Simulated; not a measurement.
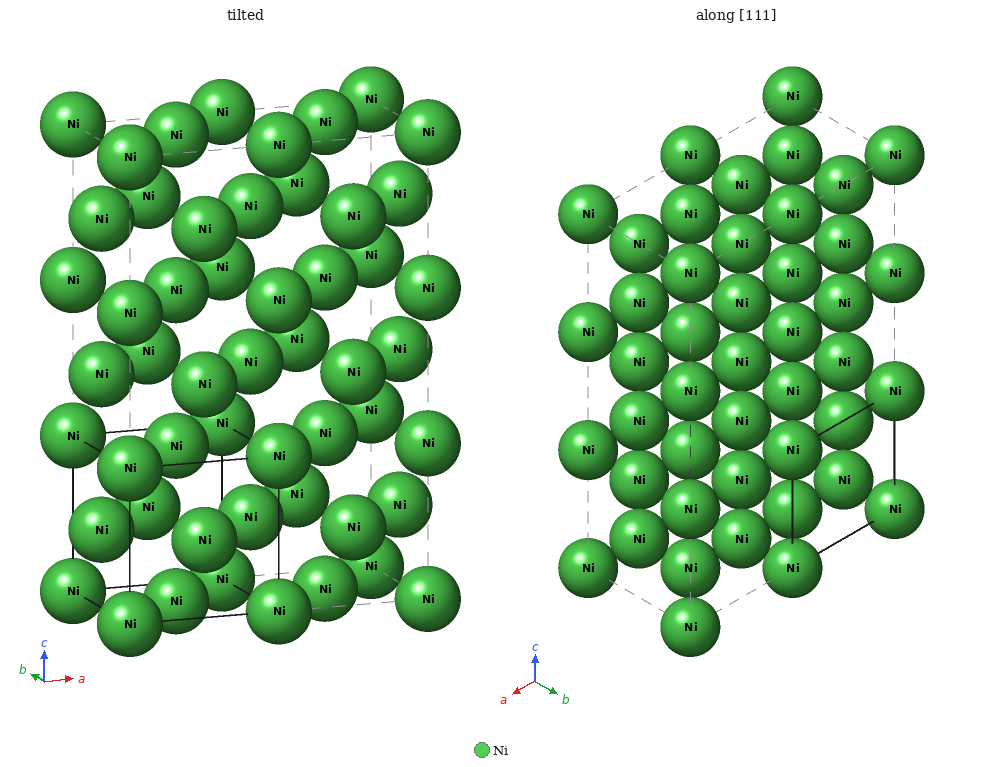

The figure gives a spheres-only picture of the atoms, viewed slightly off an axis and along [111]. The structure is repeated 2×1×3 times; solid lines mark one conventional unit cell. Cell: a = 3.479 Å, b = 3.479 Å, c = 3.479 Å, α = 90.00°, β = 90.00°, γ = 90.00°.

State composition, symmetry and coordination.

The element is nickel. Space group Fm-3m (No. 225), lattice face-centred cubic. The structure is of the kind named face-centred cubic (Cu type). The cell holds four atoms. Each Ni atom is coordinated by twelve Ni in a cuboctahedral arrangement at about 2.5 Å.

The cell started as the standard structure of this element. Earlier steps of the study may have refined or changed the cell and positions. The program was used for an electronic-structure calculation on it.

A run of the r2SCAN single point behind this took 4.1 s on 2 threads (processor not recorded). The program was a development build.
